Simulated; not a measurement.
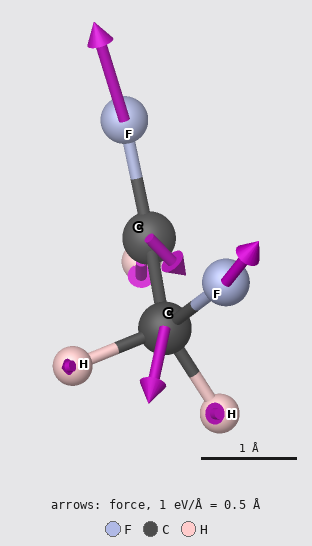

Starting geometry of C2H3F2 (multiplicity 2) with the computed forces as purple arrows. A ball-and-stick model, seen from a free direction.

The run was meant to prepare an end point of a later path (torsion) calculation, from a guessed geometry; whether the relaxed structure still is that end point isn't judged here.

Method: UKS PBE-D4/def2-SVP. Set-up: collinear spin; force threshold 0.015 eV/Å; at most 40 steps.

Q: Is this structure relaxed? If not, where do the atoms go?

A: It isn't relaxed: the largest force vector, on an F atom, is 2.30 eV/Å. The final displacements have little in common with the starting forces (cosine between the two patterns −0.07). An H atom moves most after the best rigid fit: 0.73 Å. Largest moves by element: H 0.73 Å, F 0.62 Å, C 0.10 Å. Near-neighbour distances that change, for instance: C–F 1.362 → 1.409 Å, C–F 1.295 → 1.342 Å, C–H 1.072 → 1.103 Å, C–C 1.442 → 1.472 Å. Among the angles between lasting bonds that change: F–C–H 104.0° → 108.0°, C–C–H 113.6° → 109.7°, H–C–H 105.7° → 109.1°. The energy falls by 0.275 eV in 12 accepted moves (13 points after the start). The largest force component goes from 2.1 to 0.012 eV/Å. The line search rejected the trial step at point 9 of the run, counted from 0.

Run time: the PBE-D4/def2-SVP relaxation behind this (7 atoms in its input) took 40 s (wall time) on one thread of Intel Xeon Platinum 8559C (Emerald Rapids), with a peak memory of 0.14 GiB. The command was `dft run input.yaml --threads 1 --pin off --max-ram 2048MiB --backend cpu --events-out ev --progress --plain --runs-dir out`. The host was shared with other jobs. The program was a development build.
